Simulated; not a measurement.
## Molecular dynamics of C$_{2}$H$_{10}$OSi$_{2}$ (part 1 of 3)

System: C$_{2}$H$_{10}$OSi$_{2}$.
Method: RKS PBE-D4/6-31G*.

It belongs to a series of runs on one base structure; here: dynamics from the start. Figures and captions count atoms from 1; the log counts them from 0 in places.

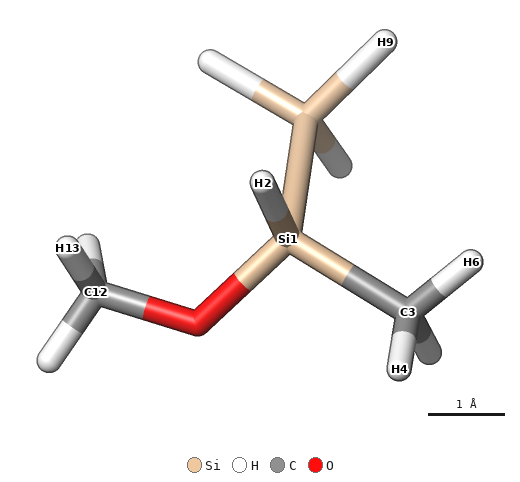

Fig. 1: The structure as given in the input (stick view, seen at a tilt; atoms are numbered from 1 in the order of the input). Bond lengths as drawn: C–H 1.10 to 1.11 Å, C–O 1.43 Å, C–Si 1.88 Å, H–Si 1.50 to 1.51 Å, O–Si 1.69 Å and Si–Si 2.36 Å.

### Input file
```yaml
crystal:
  periodic: [false, false, false]
  atoms:
    - { symbol: Si, position_ang: [0.205706, -0.139094, 0.133603] }
    - { symbol: H, position_ang: [0.231971, -0.097702, 1.646323] }
    - { symbol: C, position_ang: [1.948981, 0.048917, -0.550456] }
    - { symbol: H, position_ang: [2.590334, -0.779814, -0.206672] }
    - { symbol: H, position_ang: [1.942528, 0.047209, -1.652762] }
    - { symbol: H, position_ang: [2.398297, 0.997644, -0.210071] }
    - { symbol: Si, position_ang: [-1.186204, 1.62228, -0.598054] }
    - { symbol: H, position_ang: [-2.610496, 1.466201, -0.139205] }
    - { symbol: H, position_ang: [-0.681624, 2.931011, -0.051555] }
    - { symbol: H, position_ang: [-1.204983, 1.734299, -2.097879] }
    - { symbol: O, position_ang: [-0.345548, -1.64687, -0.37845] }
    - { symbol: C, position_ang: [-1.633795, -2.116518, 0.010052] }
    - { symbol: H, position_ang: [-1.759949, -2.11802, 1.111221] }
    - { symbol: H, position_ang: [-2.445665, -1.505404, -0.432313] }
    - { symbol: H, position_ang: [-1.739951, -3.151739, -0.354483] }
basis:
  gaussian: { orbitals: "6-31G*" }
hamiltonian:
  xc: pbe
  dispersion: d4
md:
  timestep: 0.5
  n_steps: 166
  ensemble: nve
  temperature: 400.0
  initial_velocities: maxwell_boltzmann
  seed: 895179
```

Launched with:
```bash
dft run input.yaml --threads 4 --pin off --max-ram 5120MiB --backend cpu --events-out ev --progress --plain --runs-dir out
```

### What the program printed
```
Engine: dft, aarch64-unknown-linux-gnu
Functional definition: PBE
  parameter kappa = 0.804
  parameter beta = 0.06672455060314922
  exchange = pbe_x(kappa = kappa, mu = beta*pi^2/3)
  correlation = pbe_c(beta = beta)
1329 factors; their error is unknown
mean field evaluation 1: about -20015.3461 eV, gradient 6.7e1 eV
mean field evaluation 2: about -19987.9947 eV, gradient 1.3e2 eV
mean field evaluation 4: about -20025.3059 eV, gradient 8.1e0 eV
mean field evaluation 8: about -20025.4447 eV, gradient 1.7e-1 eV
mean field evaluation 16: about -20025.3343 eV, gradient 2.4e-4 eV
mean field -20025.33434000 eV, -735.9174633357 hartree, gradient 6.9e-5 eV, S^2 0.000000; 0 other end points of the search recorded, 0 dependent functions left out
the calculation of the forces begins
reference -20025.33437780 eV, -735.9174647252 hartree; 29, 29 occupied and 74, 74 virtual orbitals, 1329 factors
md step     0: t =     0.00 fs  T =   400.0 K  F+E_penalty+E_count = -20025.65775848 eV  E_kin = 0.672152 eV  conserved = -20024.98560648 eV  (28 SCF iters)
these checks for a lower state are left out or cut short: starts, cluster_reference, orbital_swaps, neighbouring_geometries, increment
1329 factors; their error is unknown
mean field -20025.31690190 eV, -735.9168224973 hartree, gradient 2.3e-5 eV, S^2 0.000000; 0 other end points of the search recorded, 0 dependent functions left out
the calculation of the forces begins
reference -20025.31693969 eV, -735.9168238861 hartree; 29, 29 occupied and 74, 74 virtual orbitals, 1329 factors
md step     1: t =     0.50 fs  T =   389.8 K  F+E_penalty+E_count = -20025.64034006 eV  E_kin = 0.655031 eV  conserved = -20024.98530869 eV  (29 SCF iters, 3 dispersion substeps)
[... from here on the SCF iterations and repeated set-up lines of each step are left out, up to the last step ...]
md step     2: t =     1.00 fs  T =   361.6 K  F+E_penalty+E_count = -20025.59219760 eV  E_kin = 0.607626 eV  conserved = -20024.98457200 eV  (30 SCF iters, 3 dispersion substeps)
md step     3: t =     1.50 fs  T =   322.1 K  F+E_penalty+E_count = -20025.52477959 eV  E_kin = 0.541171 eV  conserved = -20024.98360810 eV  (29 SCF iters, 3 dispersion substeps)
md step     4: t =     2.00 fs  T =   280.0 K  F+E_penalty+E_count = -20025.45314940 eV  E_kin = 0.470472 eV  conserved = -20024.98267783 eV  (29 SCF iters, 3 dispersion substeps)
md step     5: t =     2.50 fs  T =   243.9 K  F+E_penalty+E_count = -20025.39189353 eV  E_kin = 0.409874 eV  conserved = -20024.98201948 eV  (29 SCF iters, 3 dispersion substeps)
md step     6: t =     3.00 fs  T =   220.0 K  F+E_penalty+E_count = -20025.35139101 eV  E_kin = 0.369617 eV  conserved = -20024.98177393 eV  (29 SCF iters, 3 dispersion substeps)
md step     7: t =     3.50 fs  T =   210.5 K  F+E_penalty+E_count = -20025.33558978 eV  E_kin = 0.353644 eV  conserved = -20024.98194568 eV  (29 SCF iters, 3 dispersion substeps)
md step     8: t =     4.00 fs  T =   213.9 K  F+E_penalty+E_count = -20025.34187531 eV  E_kin = 0.359449 eV  conserved = -20024.98242590 eV  (31 SCF iters, 3 dispersion substeps)
md step     9: t =     4.50 fs  T =   225.9 K  F+E_penalty+E_count = -20025.36271618 eV  E_kin = 0.379663 eV  conserved = -20024.98305305 eV  (31 SCF iters, 3 dispersion substeps)
md step    10: t =     5.00 fs  T =   240.7 K  F+E_penalty+E_count = -20025.38820025 eV  E_kin = 0.404535 eV  conserved = -20024.98366552 eV  (29 SCF iters, 3 dispersion substeps)
md step    11: t =     5.50 fs  T =   252.6 K  F+E_penalty+E_count = -20025.40864583 eV  E_kin = 0.424522 eV  conserved = -20024.98412371 eV  (30 SCF iters, 3 dispersion substeps)
md step    12: t =     6.00 fs  T =   257.4 K  F+E_penalty+E_count = -20025.41689021 eV  E_kin = 0.432576 eV  conserved = -20024.98431427 eV  (30 SCF iters, 3 dispersion substeps)
md step    13: t =     6.50 fs  T =   253.5 K  F+E_penalty+E_count = -20025.41011439 eV  E_kin = 0.425951 eV  conserved = -20024.98416349 eV  (29 SCF iters, 3 dispersion substeps)
md step    14: t =     7.00 fs  T =   242.4 K  F+E_penalty+E_count = -20025.39092318 eV  E_kin = 0.407242 eV  conserved = -20024.98368092 eV  (29 SCF iters, 3 dispersion substeps)
md step    15: t =     7.50 fs  T =   228.5 K  F+E_penalty+E_count = -20025.36704195 eV  E_kin = 0.384034 eV  conserved = -20024.98300752 eV  (30 SCF iters, 3 dispersion substeps)
md step    16: t =     8.00 fs  T =   218.2 K  F+E_penalty+E_count = -20025.34899344 eV  E_kin = 0.366584 eV  conserved = -20024.98240958 eV  (30 SCF iters, 3 dispersion substeps)
md step    17: t =     8.50 fs  T =   216.5 K  F+E_penalty+E_count = -20025.34596237 eV  E_kin = 0.363790 eV  conserved = -20024.98217271 eV  (29 SCF iters, 3 dispersion substeps)
md step    18: t =     9.00 fs  T =   225.6 K  F+E_penalty+E_count = -20025.36149401 eV  E_kin = 0.379059 eV  conserved = -20024.98243520 eV  (29 SCF iters, 3 dispersion substeps)
md step    19: t =     9.50 fs  T =   243.0 K  F+E_penalty+E_count = -20025.39145636 eV  E_kin = 0.408363 eV  conserved = -20024.98309302 eV  (30 SCF iters, 3 dispersion substeps)
md step    20: t =    10.00 fs  T =   262.9 K  F+E_penalty+E_count = -20025.42563296 eV  E_kin = 0.441772 eV  conserved = -20024.98386080 eV  (29 SCF iters, 3 dispersion substeps)
md step    21: t =    10.50 fs  T =   278.3 K  F+E_penalty+E_count = -20025.45203028 eV  E_kin = 0.467589 eV  conserved = -20024.98444113 eV  (29 SCF iters, 3 dispersion substeps)
md step    22: t =    11.00 fs  T =   283.7 K  F+E_penalty+E_count = -20025.46145894 eV  E_kin = 0.476803 eV  conserved = -20024.98465621 eV  (30 SCF iters, 3 dispersion substeps)
md step    23: t =    11.50 fs  T =   277.3 K  F+E_penalty+E_count = -20025.45038388 eV  E_kin = 0.465908 eV  conserved = -20024.98447633 eV  (30 SCF iters, 3 dispersion substeps)
md step    24: t =    12.00 fs  T =   260.4 K  F+E_penalty+E_count = -20025.42150082 eV  E_kin = 0.437519 eV  conserved = -20024.98398138 eV  (29 SCF iters, 3 dispersion substeps)
md step    25: t =    12.50 fs  T =   237.6 K  F+E_penalty+E_count = -20025.38253346 eV  E_kin = 0.399215 eV  conserved = -20024.98331814 eV  (30 SCF iters, 3 dispersion substeps)
md step    26: t =    13.00 fs  T =   215.0 K  F+E_penalty+E_count = -20025.34390252 eV  E_kin = 0.361230 eV  conserved = -20024.98267300 eV  (30 SCF iters, 3 dispersion substeps)
md step    27: t =    13.50 fs  T =   198.5 K  F+E_penalty+E_count = -20025.31574557 eV  E_kin = 0.333505 eV  conserved = -20024.98224053 eV  (31 SCF iters, 3 dispersion substeps)
md step    28: t =    14.00 fs  T =   192.0 K  F+E_penalty+E_count = -20025.30485125 eV  E_kin = 0.322685 eV  conserved = -20024.98216611 eV  (30 SCF iters, 3 dispersion substeps)
md step    29: t =    14.50 fs  T =   196.3 K  F+E_penalty+E_count = -20025.31240683 eV  E_kin = 0.329923 eV  conserved = -20024.98248395 eV  (30 SCF iters, 3 dispersion substeps)
md step    30: t =    15.00 fs  T =   208.5 K  F+E_penalty+E_count = -20025.33348777 eV  E_kin = 0.350394 eV  conserved = -20024.98309386 eV  (31 SCF iters, 3 dispersion substeps)
md step    31: t =    15.50 fs  T =   223.0 K  F+E_penalty+E_count = -20025.35860048 eV  E_kin = 0.374795 eV  conserved = -20024.98380530 eV  (29 SCF iters, 3 dispersion substeps)
md step    32: t =    16.00 fs  T =   233.4 K  F+E_penalty+E_count = -20025.37665812 eV  E_kin = 0.392250 eV  conserved = -20024.98440805 eV  (30 SCF iters, 3 dispersion substeps)
md step    33: t =    16.50 fs  T =   234.2 K  F+E_penalty+E_count = -20025.37831927 eV  E_kin = 0.393594 eV  conserved = -20024.98472540 eV  (30 SCF iters, 3 dispersion substeps)
md step    34: t =    17.00 fs  T =   222.7 K  F+E_penalty+E_count = -20025.35883681 eV  E_kin = 0.374200 eV  conserved = -20024.98463708 eV  (30 SCF iters, 3 dispersion substeps)
md step    35: t =    17.50 fs  T =   199.9 K  F+E_penalty+E_count = -20025.31997048 eV  E_kin = 0.335870 eV  conserved = -20024.98410043 eV  (30 SCF iters, 3 dispersion substeps)
md step    36: t =    18.00 fs  T =   171.0 K  F+E_penalty+E_count = -20025.27055087 eV  E_kin = 0.287353 eV  conserved = -20024.98319804 eV  (30 SCF iters, 3 dispersion substeps)
md step    37: t =    18.50 fs  T =   144.5 K  F+E_penalty+E_count = -20025.22499597 eV  E_kin = 0.242813 eV  conserved = -20024.98218287 eV  (30 SCF iters, 3 dispersion substeps)
md step    38: t =    19.00 fs  T =   129.6 K  F+E_penalty+E_count = -20025.19923089 eV  E_kin = 0.217789 eV  conserved = -20024.98144188 eV  (30 SCF iters, 3 dispersion substeps)
md step    39: t =    19.50 fs  T =   132.9 K  F+E_penalty+E_count = -20025.20472405 eV  E_kin = 0.223400 eV  conserved = -20024.98132433 eV  (31 SCF iters, 3 dispersion substeps)
md step    40: t =    20.00 fs  T =   155.5 K  F+E_penalty+E_count = -20025.24324183 eV  E_kin = 0.261318 eV  conserved = -20024.98192386 eV  (28 SCF iters, 3 dispersion substeps)
md step    41: t =    20.50 fs  T =   191.9 K  F+E_penalty+E_count = -20025.30548030 eV  E_kin = 0.322479 eV  conserved = -20024.98300163 eV  (30 SCF iters, 3 dispersion substeps)
md step    42: t =    21.00 fs  T =   232.4 K  F+E_penalty+E_count = -20025.37464409 eV  E_kin = 0.390508 eV  conserved = -20024.98413572 eV  (30 SCF iters, 3 dispersion substeps)
md step    43: t =    21.50 fs  T =   266.5 K  F+E_penalty+E_count = -20025.43283310 eV  E_kin = 0.447876 eV  conserved = -20024.98495668 eV  (30 SCF iters, 3 dispersion substeps)
md step    44: t =    22.00 fs  T =   286.5 K  F+E_penalty+E_count = -20025.46678493 eV  E_kin = 0.481500 eV  conserved = -20024.98528522 eV  (30 SCF iters, 3 dispersion substeps)
md step    45: t =    22.50 fs  T =   289.1 K  F+E_penalty+E_count = -20025.47084080 eV  E_kin = 0.485716 eV  conserved = -20024.98512506 eV  (30 SCF iters, 3 dispersion substeps)
md step    46: t =    23.00 fs  T =   275.2 K  F+E_penalty+E_count = -20025.44708240 eV  E_kin = 0.462492 eV  conserved = -20024.98458995 eV  (30 SCF iters, 3 dispersion substeps)
md step    47: t =    23.50 fs  T =   249.8 K  F+E_penalty+E_count = -20025.40363304 eV  E_kin = 0.419786 eV  conserved = -20024.98384664 eV  (29 SCF iters, 3 dispersion substeps)
md step    48: t =    24.00 fs  T =   219.6 K  F+E_penalty+E_count = -20025.35202110 eV  E_kin = 0.368936 eV  conserved = -20024.98308487 eV  (29 SCF iters, 3 dispersion substeps)
md step    49: t =    24.50 fs  T =   191.4 K  F+E_penalty+E_count = -20025.30414628 eV  E_kin = 0.321657 eV  conserved = -20024.98248879 eV  (31 SCF iters, 3 dispersion substeps)
md step    50: t =    25.00 fs  T =   170.9 K  F+E_penalty+E_count = -20025.26934966 eV  E_kin = 0.287155 eV  conserved = -20024.98219486 eV  (30 SCF iters, 3 dispersion substeps)
md step    51: t =    25.50 fs  T =   160.7 K  F+E_penalty+E_count = -20025.25226866 eV  E_kin = 0.270022 eV  conserved = -20024.98224673 eV  (29 SCF iters, 3 dispersion substeps)
md step    52: t =    26.00 fs  T =   160.4 K  F+E_penalty+E_count = -20025.25213077 eV  E_kin = 0.269544 eV  conserved = -20024.98258628 eV  (30 SCF iters, 3 dispersion substeps)
md step    53: t =    26.50 fs  T =   167.0 K  F+E_penalty+E_count = -20025.26364414 eV  E_kin = 0.280562 eV  conserved = -20024.98308207 eV  (31 SCF iters, 3 dispersion substeps)
md step    54: t =    27.00 fs  T =   175.8 K  F+E_penalty+E_count = -20025.27904655 eV  E_kin = 0.295467 eV  conserved = -20024.98357942 eV  (30 SCF iters, 3 dispersion substeps)
md step    55: t =    27.50 fs  T =   182.5 K  F+E_penalty+E_count = -20025.29058256 eV  E_kin = 0.306648 eV  conserved = -20024.98393407 eV  (29 SCF iters, 3 dispersion substeps)
md step    56: t =    28.00 fs  T =   183.8 K  F+E_penalty+E_count = -20025.29284274 eV  E_kin = 0.308813 eV  conserved = -20024.98402985 eV  (29 SCF iters, 3 dispersion substeps)
md step    57: t =    28.50 fs  T =   179.0 K  F+E_penalty+E_count = -20025.28461153 eV  E_kin = 0.300809 eV  conserved = -20024.98380229 eV  (30 SCF iters, 3 dispersion substeps)
md step    58: t =    29.00 fs  T =   170.5 K  F+E_penalty+E_count = -20025.26979587 eV  E_kin = 0.286510 eV  conserved = -20024.98328568 eV  (29 SCF iters, 3 dispersion substeps)
md step    59: t =    29.50 fs  T =   163.1 K  F+E_penalty+E_count = -20025.25673563 eV  E_kin = 0.274080 eV  conserved = -20024.98265584 eV  (30 SCF iters, 3 dispersion substeps)
md step    60: t =    30.00 fs  T =   162.5 K  F+E_penalty+E_count = -20025.25534477 eV  E_kin = 0.273139 eV  conserved = -20024.98220591 eV  (31 SCF iters, 3 dispersion substeps)
md step    61: t =    30.50 fs  T =   172.8 K  F+E_penalty+E_count = -20025.27260449 eV  E_kin = 0.290400 eV  conserved = -20024.98220421 eV  (30 SCF iters, 3 dispersion substeps)
md step    62: t =    31.00 fs  T =   193.9 K  F+E_penalty+E_count = -20025.30853315 eV  E_kin = 0.325815 eV  conserved = -20024.98271766 eV  (30 SCF iters, 3 dispersion substeps)
md step    63: t =    31.50 fs  T =   221.2 K  F+E_penalty+E_count = -20025.35522330 eV  E_kin = 0.371677 eV  conserved = -20024.98354601 eV  (30 SCF iters, 3 dispersion substeps)
md step    64: t =    32.00 fs  T =   247.3 K  F+E_penalty+E_count = -20025.39985216 eV  E_kin = 0.415509 eV  conserved = -20024.98434365 eV  (30 SCF iters, 3 dispersion substeps)
md step    65: t =    32.50 fs  T =   264.9 K  F+E_penalty+E_count = -20025.42990328 eV  E_kin = 0.445083 eV  conserved = -20024.98482013 eV  (29 SCF iters, 3 dispersion substeps)
md step    66: t =    33.00 fs  T =   269.5 K  F+E_penalty+E_count = -20025.43767135 eV  E_kin = 0.452813 eV  conserved = -20024.98485837 eV  (29 SCF iters, 3 dispersion substeps)
md step    67: t =    33.50 fs  T =   260.5 K  F+E_penalty+E_count = -20025.42221796 eV  E_kin = 0.437711 eV  conserved = -20024.98450672 eV  (30 SCF iters, 3 dispersion substeps)
md step    68: t =    34.00 fs  T =   240.9 K  F+E_penalty+E_count = -20025.38878393 eV  E_kin = 0.404880 eV  conserved = -20024.98390412 eV  (29 SCF iters, 3 dispersion substeps)
md step    69: t =    34.50 fs  T =   216.3 K  F+E_penalty+E_count = -20025.34669262 eV  E_kin = 0.363477 eV  conserved = -20024.98321574 eV  (30 SCF iters, 3 dispersion substeps)
md step    70: t =    35.00 fs  T =   192.9 K  F+E_penalty+E_count = -20025.30673333 eV  E_kin = 0.324131 eV  conserved = -20024.98260232 eV  (31 SCF iters, 3 dispersion substeps)
md step    71: t =    35.50 fs  T =   176.4 K  F+E_penalty+E_count = -20025.27856730 eV  E_kin = 0.296363 eV  conserved = -20024.98220467 eV  (31 SCF iters, 3 dispersion substeps)
md step    72: t =    36.00 fs  T =   170.4 K  F+E_penalty+E_count = -20025.26845182 eV  E_kin = 0.286327 eV  conserved = -20024.98212443 eV  (30 SCF iters, 3 dispersion substeps)
md step    73: t =    36.50 fs  T =   175.7 K  F+E_penalty+E_count = -20025.27763055 eV  E_kin = 0.295238 eV  conserved = -20024.98239281 eV  (31 SCF iters, 3 dispersion substeps)
md step    74: t =    37.00 fs  T =   189.8 K  F+E_penalty+E_count = -20025.30185747 eV  E_kin = 0.318908 eV  conserved = -20024.98294943 eV  (30 SCF iters, 3 dispersion substeps)
md step    75: t =    37.50 fs  T =   207.5 K  F+E_penalty+E_count = -20025.33236022 eV  E_kin = 0.348707 eV  conserved = -20024.98365308 eV  (30 SCF iters, 3 dispersion substeps)
md step    76: t =    38.00 fs  T =   222.4 K  F+E_penalty+E_count = -20025.35809197 eV  E_kin = 0.373775 eV  conserved = -20024.98431659 eV  (31 SCF iters, 3 dispersion substeps)
md step    77: t =    38.50 fs  T =   228.5 K  F+E_penalty+E_count = -20025.36871118 eV  E_kin = 0.383959 eV  conserved = -20024.98475173 eV  (29 SCF iters, 3 dispersion substeps)
md step    78: t =    39.00 fs  T =   221.8 K  F+E_penalty+E_count = -20025.35759370 eV  E_kin = 0.372789 eV  conserved = -20024.98480469 eV  (30 SCF iters, 3 dispersion substeps)
md step    79: t =    39.50 fs  T =   202.3 K  F+E_penalty+E_count = -20025.32425847 eV  E_kin = 0.339863 eV  conserved = -20024.98439498 eV  (29 SCF iters, 3 dispersion substeps)
md step    80: t =    40.00 fs  T =   173.7 K  F+E_penalty+E_count = -20025.27552595 eV  E_kin = 0.291951 eV  conserved = -20024.98357490 eV  (30 SCF iters, 3 dispersion substeps)
md step    81: t =    40.50 fs  T =   144.0 K  F+E_penalty+E_count = -20025.22452006 eV  E_kin = 0.241942 eV  conserved = -20024.98257821 eV  (31 SCF iters, 3 dispersion substeps)
md step    82: t =    41.00 fs  T =   122.1 K  F+E_penalty+E_count = -20025.18688782 eV  E_kin = 0.205103 eV  conserved = -20024.98178441 eV  (31 SCF iters, 3 dispersion substeps)
md step    83: t =    41.50 fs  T =   115.1 K  F+E_penalty+E_count = -20025.17496010 eV  E_kin = 0.193421 eV  conserved = -20024.98153927 eV  (30 SCF iters, 3 dispersion substeps)
md step    84: t =    42.00 fs  T =   125.3 K  F+E_penalty+E_count = -20025.19253987 eV  E_kin = 0.210602 eV  conserved = -20024.98193836 eV  (31 SCF iters, 3 dispersion substeps)
md step    85: t =    42.50 fs  T =   149.2 K  F+E_penalty+E_count = -20025.23347504 eV  E_kin = 0.250714 eV  conserved = -20024.98276104 eV  (30 SCF iters, 3 dispersion substeps)
md step    86: t =    43.00 fs  T =   179.3 K  F+E_penalty+E_count = -20025.28492568 eV  E_kin = 0.301293 eV  conserved = -20024.98363275 eV  (29 SCF iters, 3 dispersion substeps)
md step    87: t =    43.50 fs  T =   207.5 K  F+E_penalty+E_count = -20025.33300649 eV  E_kin = 0.348750 eV  conserved = -20024.98425698 eV  (29 SCF iters, 3 dispersion substeps)
md step    88: t =    44.00 fs  T =   227.9 K  F+E_penalty+E_count = -20025.36743029 eV  E_kin = 0.382906 eV  conserved = -20024.98452429 eV  (29 SCF iters, 3 dispersion substeps)
md step    89: t =    44.50 fs  T =   237.4 K  F+E_penalty+E_count = -20025.38341799 eV  E_kin = 0.398942 eV  conserved = -20024.98447589 eV  (29 SCF iters, 3 dispersion substeps)
```

Timing: the PBE-D4/6-31G* dynamics run behind this (15 atoms in its input) took 3.8 min of wall time on 4 threads of Arm Neoverse V1, with a peak memory of 0.17 GiB. The host was shared, so the time is rough. The program was a development build.
